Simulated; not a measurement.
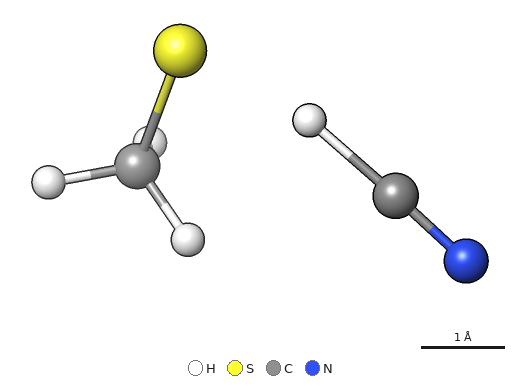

C₂H₄NS (multiplicity 2) (coarse preliminary run), before the saddle-point search. The picture is a ball-and-stick view, seen at a tilt.

The reaction that was planned forms H1–C4 and breaks H1–S2 (atoms numbered from 1 in input order).

The calculation used UKS PBE0-D4/def2-SVP.

Input file:
```yaml
crystal:
  periodic: [false, false, false]
  atoms:
    - {symbol: H, position_ang: [-0.624397, -0.364135, 1.097382]}
    - {symbol: S, position_ang: [-0.210363, -1.635419, -0.100467]}
    - {symbol: C, position_ang: [0.520607, -0.363177, -1.111220]}
    - {symbol: C, position_ang: [-0.759613, 0.824876, 1.794936]}
    - {symbol: N, position_ang: [-0.855120, 1.839648, 2.349474]}
    - {symbol: H, position_ang: [-0.227882, -0.097440, -1.880011]}
    - {symbol: H, position_ang: [1.411804, -0.743044, -1.631011]}
    - {symbol: H, position_ang: [0.744965, 0.538691, -0.519183]}
basis:
  gaussian: {orbitals: def2-SVP}
magnetization: {spin_polarized: true, initial_magnetization: 1}
hamiltonian: {xc: pbe0, dispersion: d4}
saddle:
  f_tol: 0.04
  max_steps: 70
  order_check: false
  mode_guess:
    - [-0.3283, 1.5666, 1.1709]
    - [0.2306, -0.7082, -0.6673]
    - [0.0000, 0.0000, 0.0000]
    - [0.0976, -0.8584, -0.5036]
    - [0.0000, 0.0000, 0.0000]
    - [0.0000, 0.0000, 0.0000]
    - [0.0000, 0.0000, 0.0000]
    - [0.0000, 0.0000, 0.0000]
```

What does the optimiser find from here?

Answer. The search converged after 34 steps with a largest force component of 0.025 eV/Å and a curvature of −4.38 eV/Å² along the mode that it followed. The atom that moves furthest after the best rigid fit is H1 (0.70 Å). By element the largest moves are H 0.70 Å, S 0.61 Å, N 0.30 Å, C 0.16 Å. Some distances before and after: S2–C4 3.154 → 2.617 Å, H1–S2 1.795 → 1.397 Å, H1–C4 1.385 → 1.727 Å, S2–C3 1.782 → 1.805 Å. New bonds form: H1–S2 (1.80 → 1.40 Å). Among the angles between lasting bonds that change: H6–C3–H7 107.6° → 110.1°. The run took of the order of 6 core-minutes on a shared host.

Final geometry:

```xyz
8

H    -0.1397   -0.8543    1.1950
S    -0.6713   -1.2361   -0.0395
C     0.4162   -0.2438   -1.0839
C    -0.7302    0.6690    1.7536
N    -0.7314    1.7906    2.0769
H    -0.0411   -0.2011   -2.0805
H     1.4141   -0.6985   -1.1462
H     0.4834    0.7740   -0.6755
```

The end point in the same view:

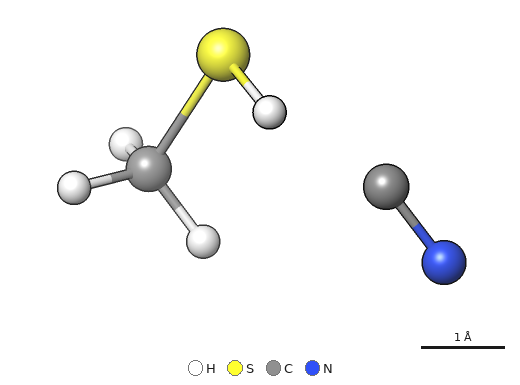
